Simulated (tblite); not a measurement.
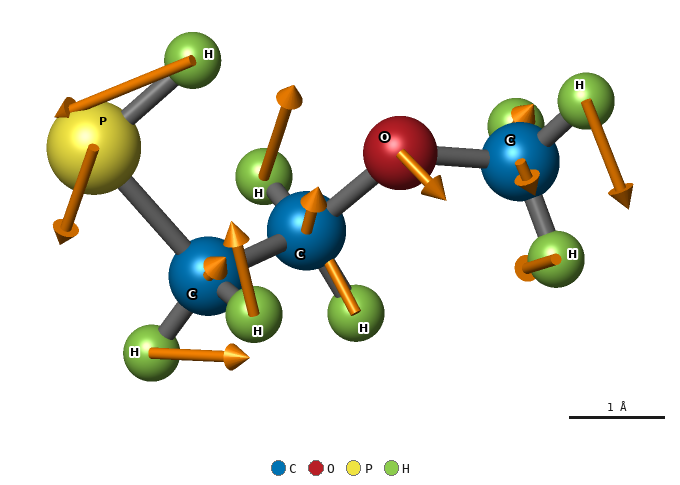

This is a relaxation of C$_{3}$H$_{8}$OP (charge −1). The starting structure is drawn; orange arrows show the displacements, at their true length. The two geometries are superimposed by the best rigid fit.

The picture is a ball-and-stick view, seen at a tilt.

Computed with GFN2-xTB geometry optimisation, dihedral held, gas phase (tblite). 

Describe the change and its energy.

Answer. The atom that moves furthest after the best rigid fit is an H atom (1.87 Å). Largest moves by element: H 1.87 Å, P 1.39 Å, O 0.72 Å, C 0.64 Å. Some distances before and after: H–P 1.428 → 1.363 Å, C–O 1.451 → 1.432 Å, C–O 1.409 → 1.393 Å, C–H 1.107 → 1.093 Å. Among the angles between lasting bonds that change: C–C–H 112.5° → 110.1°, O–C–C 109.4° → 111.6°, O–C–H 107.7° → 109.8°. Groups turn about C–C by about 110°. Over 113 geometry steps the energy falls by 33.6 kJ/mol.
